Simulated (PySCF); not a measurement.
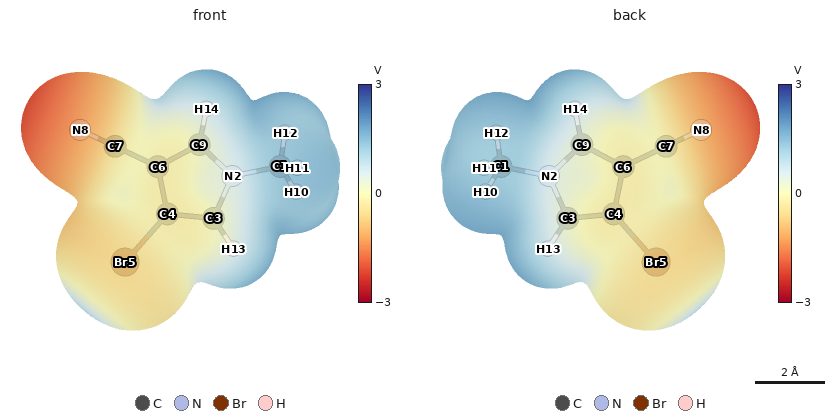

C$_{6}$H$_{5}$BrN$_{2}$ (SMILES Cn1cc(Br)c(C#N)c1). The molecular electrostatic potential painted on the density surface at 0.002 e/bohr³, seen from the front and from behind; red is negative and blue positive.

Geometry: GFN2-xTB.

The calculation used wB97X-D/def2-SVPD, SCF density, gas phase in PySCF 2.14.0.

```xyz
14

C    -2.1915   -0.1178    0.1588
N    -0.7704    0.0400    0.0193
C    -0.1335    1.2194   -0.2125
C     1.2152    0.9823   -0.2435
Br    2.5546    2.2717   -0.5431
C     1.4083   -0.4067   -0.0159
C     2.6287   -1.0936    0.0317
N     3.6292   -1.6526    0.0699
C     0.1441   -0.9443    0.1438
H    -2.7070    0.5886   -0.4906
H    -2.5028    0.0651    1.1907
H    -2.4785   -1.1311   -0.1189
H    -0.6638    2.1408   -0.3437
H    -0.1333   -1.9623    0.3319
```

Question: Describe the electrostatic potential map.

Answer: The most negative region (about −2.1 V, or −48 kcal/mol for a unit charge) lies over N8, the most positive (about +1.7 V, or +39 kcal/mol for a unit charge) over H10, H12 and H14. Br5 shows a σ-hole: about +0.9 V, or +21 kcal/mol for a unit charge at the tip opposite its bond, against about −0.5 V, or −12 kcal/mol for a unit charge on its flanks. N8 is a likely acceptor of a hydrogen bond.

Question: What dipole moment does the calculation give?

Answer: Its dipole moment is 7.60 D.

Run time: the TDDFT wB97X-D/def2-SVPD run behind this (14 atoms in its input) took 76 s of wall time on one thread of Arm Neoverse V1, with a peak memory of 1.1 GiB. The host was shared, so the time is rough.
